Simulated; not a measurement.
## Single-point calculation, with input and output: HfSi

- system: HfSi (F-43m, 2 atoms in the cell)
- method: DFT LDA, scalar-relativistic, plane waves, PAW, no spin polarisation

It belongs to a series of runs on one base structure; here: volume × 1.000 of the coarse rest volume.

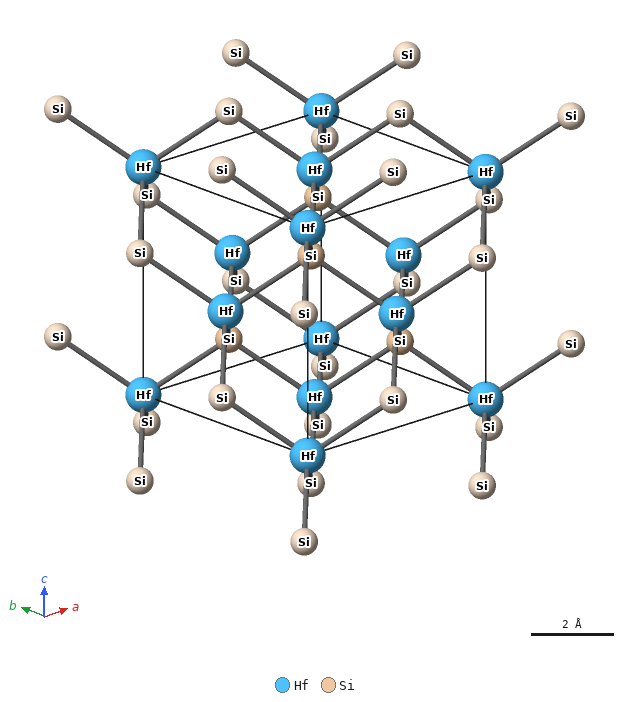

*The input geometry (ball-and-stick view of the cell 4 times as large as that of the calculation, set on its symmetry axes, seen at an oblique angle; neighbours outside the cell are drawn fainter). An atom can appear more than once, as a periodic image.*

Near neighbours in the periodic cell (some may lie outside the picture): Hf has 4 Si at 2.57 Å; Si has 4 Hf at 2.57 Å.

**Input file**
```yaml
crystal:
  lattice:
    - [0.0, 2.9628, 2.9628]
    - [2.9628, 0.0, 2.9628]
    - [2.9628, 2.9628, 0.0]
  atoms:
    - { symbol: Hf, position: [0.0, 0.0, 0.0] }
    - { symbol: Si, position: [0.25, 0.25, 0.25] }
basis:
  ecutwfc: 420
kpoints:
  mp_grid: { grid: [10, 10, 10] }
hamiltonian:
  xc: lda
scf:
  occupations: { method: fermi_dirac, width: 0.15 }
output:
  forces: true
  stress: true
  eigenvalues: true
```

Hardware: 4 threads of Intel Xeon @ 2.50GHz (Skylake/Cascade Lake), 189 GiB of memory available, shared host.

Run as:
```bash
dft run input.yaml --threads 4 --pin off --max-ram 12288MiB --backend cpu --events-out ev --progress --plain --runs-dir out
```

**The program's output**
```
band count auto-derived: 20 (N_el = 30.0; filled up to band 15; 19 by the electrons, moments and atoms)
Engine: dft, x86_64-unknown-linux-gnu
Pseudopotentials: kind: paw
Pseudopotential: Hf, paw, valence charge 26, recommended cutoff 420 eV (normal), Hf.paw
Pseudopotential: Si, paw, valence charge 4, recommended cutoff 420 eV (normal), Si.paw
Functional definition: SPW92
  exchange = slater_x
  correlation = pw_c
Crystal: 2 atoms, lattice volume = 52.016 Å³
Basis set: ecut = 420 eV, 965 PW (Γ)
Bands: 20, of which v1, the nominal top of the filled ones, is band 15 counted from 1 (14 counted from 0)
Symmetry: 24 space group operations
Space group: F-43m (ITA 216), of the structure as read, at distance tolerance 3.7e-5 Å
k-points: 47 of 1000 (time reversal used)
Non-local potential: Hf, projectors of the file, l = 0: 3, l = 1: 2, l = 2: 2, l = 3: 3
Non-local potential: Si, projectors of the file, l = 0: 2, l = 1: 2, l = 2: 2
PAW form: soft (Blöchl's): semilocal exchange-correlation on the pseudo side does not see the compensation charge
PAW frozen core: Hf, regenerated for the run's functional, and the local potential with it (the file was generated under x = pbe(κ = 0.804, μ = 0.2195149727645171), c = pbe(β = 0.06672455060314922))
PAW frozen core: Si, regenerated for the run's functional, and the local potential with it (the file was generated under x = pbe(κ = 0.804, μ = 0.2195149727645171), c = pbe(β = 0.06672455060314922))
PAW one-centre angular grid: Hf, 590 points (default); XC on 64 Gauss nodes
PAW one-centre angular grid: Si, 110 points (default); XC on 64 Gauss nodes
Initial density: superposition of atomic densities (neutral atoms: chi_scale 0, normalization atom), corrected by the library's trained network
Initial wavefunctions: pseudopotential atomic-orbital guess
Functional: x = slater, c = lda
SCF iter   1: F=—  HF=-16084.305939 eV  |F-HF|=—  |Δ(HF+E_count)|=         —  Δρ=5.46e-3  dr2=2.01e-2  ethr=1.77e-3  ⟨swp⟩=4.8  Hψ=3991  notcnv=0
preconditioner: auto → Kerker (q_TF=auto, 2.489 Å⁻¹)  [metal: Δε(μ)=0.090 eV  Ē_g=11.856 eV  σ=0.150 eV  W_gap=0.15  n_scr=14 (ndim 8)  ℏωp=24.1 eV  f_vac=0.003  D(μ)=1.19/eV (n_scr^D=8)]
SCF iter   2: F=—  HF=-16084.302648 eV  |F-HF|=—  |Δ(HF+E_count)|=   3.29e-3  Δρ=3.31e-3  dr2=6.25e-3  ethr=6.70e-5  ⟨swp⟩=2.4  Hψ=1841  notcnv=0
SCF iter   3: F=—  HF=-16084.301679 eV  |F-HF|=—  |Δ(HF+E_count)|=   9.70e-4  Δρ=1.23e-3  dr2=1.21e-3  ethr=2.08e-5  ⟨swp⟩=2.1  Hψ=1385  notcnv=0
SCF iter   4: F=—  HF=-16084.300951 eV  |F-HF|=—  |Δ(HF+E_count)|=   7.28e-4  Δρ=4.26e-4  dr2=1.44e-4  ethr=4.03e-6  ⟨swp⟩=2.0  Hψ=1601  notcnv=0
SCF iter   5: F=—  HF=-16084.300956 eV  |F-HF|=—  |Δ(HF+E_count)|=   5.23e-6  Δρ=1.33e-4  dr2=1.14e-5  ethr=4.82e-7  ⟨swp⟩=2.0  Hψ=1646  notcnv=0
SCF iter   6: F=—  HF=-16084.300954 eV  |F-HF|=—  |Δ(HF+E_count)|=   1.55e-6  Δρ=4.47e-5  dr2=1.47e-6  ethr=3.79e-8  ⟨swp⟩=2.0  Hψ=1653  notcnv=0
SCF iter   7: F=—  HF=-16084.300954 eV  |F-HF|=—  |Δ(HF+E_count)|=   2.80e-7  Δρ=1.24e-5  dr2=1.22e-7  ethr=4.90e-9  ⟨swp⟩=2.1  Hψ=1107  notcnv=0
SCF iter   8: F=-16084.300954 eV  HF=-16084.300954 eV  |F-HF|=6.22e-9  |Δ(HF+E_count)|=   4.71e-8  Δρ=2.91e-6  dr2=5.12e-9  ethr=3.33e-10  ⟨swp⟩=4.7  Hψ=3398  notcnv=0
SCF 1 converged in 8 iterations: F = -16084.300954 eV  dr2 = 5.12e-9
  greatest PAW one-centre occupation: 0.998 electrons in one spin orbital (limit 2), on the Hf atom at site 0 (counted from 0), in its partial waves of l = 3
```

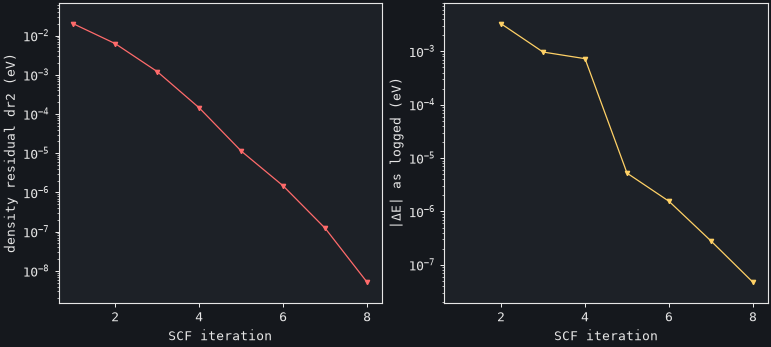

*Convergence of the self-consistent field: density residual dr2 and size of the energy change against the SCF iteration.*

The residual falls at every step.

```
SCF converged after 8 iterations
Free energy (F): -16084.300954 eV
Harris-Foulkes:  -16084.300954 eV  (|F-HF|=6.22e-9)
Internal energy: -16084.211664 eV  (E = F + TS)
E sigma→0 (E₀):  -16084.256309 eV
Entropy (-TS):   -0.089290 eV (-44.645 meV/atom)
Fermi energy:    9.486599 eV
--- Per-component energies (eV) ---
  E_band       = -215.896470
  E_kinetic    = 462.887324
  E_local      = -6955.285931  (includes V_loc(G=0)·N_el)
  E_nonlocal   = -1204.374525
  E_hartree    = 3189.685466
  E_xc         = -350.654791
  E_vxc        = -311.364395  (∫ρ·V_xc dr)
  E_paw        = -7171.361916  (= ΣΔE_a)
  E_vpaw       = 1412.869539  (= ΣTr[D̂ρ^β])
  E_aug_tail   = 0.000005  (compensation charges beyond the density's cutoff)
  E_ewald      = -4057.648869
  E_core_change = 2.541573  (= ΣΔE_core)
  E_smearing   = -0.089290  (= −TS)
  E_closure    = -0.000000  (closes the sum)
  Σ components = -16084.300954   (vs F -16084.300954, Δ=0.00e0)
--- Forces (eV/Å), atoms counted from 1 ---
  atom   1  Hf     0.00000000    -0.00000000     0.00000000
  atom   2  Si     0.00000000    -0.00000000     0.00000000
  max |Σ_I F_I| component: 4.39e-16 eV/Å
--- Stress (GPa, compression-positive) ---
       -0.011193      -0.000000      -0.000000
       -0.000000      -0.011193       0.000000
       -0.000000       0.000000      -0.011193
  P = ⅓ Tr σ = -0.0112 GPa (-0.112 kbar)
--- Band table (eV; the first three rows and the last of 47) ---
  k-point 0: bands = ["-52.5770", "-21.2209", "-21.2209", "-21.2209", "-2.6101", "-2.6101", "-2.6101", "-2.6066", "-2.5898", "-2.5898", "-2.5898", "1.0914", "8.1022", "8.1022", "8.1022", "11.1037", "11.1037", "13.7323", "16.4900", "16.4900"]
  k-point 1: bands = ["-52.5769", "-21.2255", "-21.2216", "-21.2216", "-2.6109", "-2.6097", "-2.6097", "-2.6045", "-2.5905", "-2.5905", "-2.5898", "1.2094", "7.9138", "8.1568", "8.1568", "11.0481", "11.0481", "14.0809", "15.8633", "16.6031"]
  k-point 2: bands = ["-52.5767", "-21.2375", "-21.2235", "-21.2235", "-2.6118", "-2.6089", "-2.6089", "-2.6003", "-2.5923", "-2.5923", "-2.5897", "1.5402", "7.4904", "8.2854", "8.2854", "10.9829", "10.9829", "14.2742", "15.0538", "16.4103"]
  k-point 46: bands = ["-52.5758", "-21.2592", "-21.2473", "-21.2389", "-2.6102", "-2.6065", "-2.6064", "-2.5970", "-2.5962", "-2.5961", "-2.5870", "3.2769", "6.8975", "7.7941", "9.2167", "9.6632", "11.2604", "11.8995", "12.9138", "14.2346"]
```

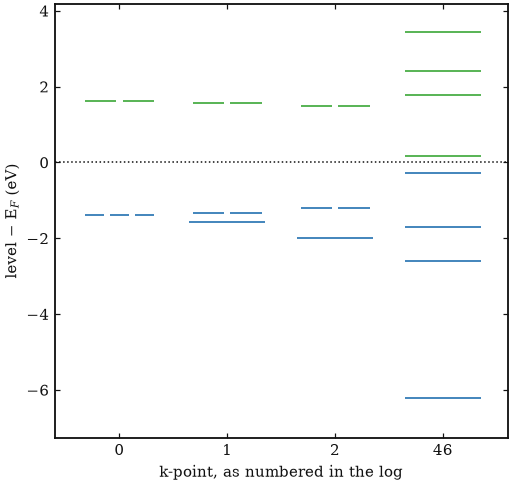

*Kohn–Sham levels near the Fermi level (dotted) at the few k-points that the log prints; levels within 0.02 eV of each other stand side by side.*

The system is metallic on the full mesh.

**Summary**

| quantity | value |
| --- | --- |
| outcome | converged |
| space group (tolerance 0.01 Å) | F-43m (216) |
| electrons treated | 30 |
| free energy | −16084.3010 eV |
| Fermi energy | 9.487 eV |
| gap on the k-point mesh | none (metallic) |
| pressure | −0.01 GPa |
| largest force (length of the vector) | under 0.001 eV/Å |
| wall time | 2.8 s (CPU time 7.9 s) |
| peak memory | 0.41 GiB |

**Notes**

Spin–orbit coupling is left out, which matters for Hf.
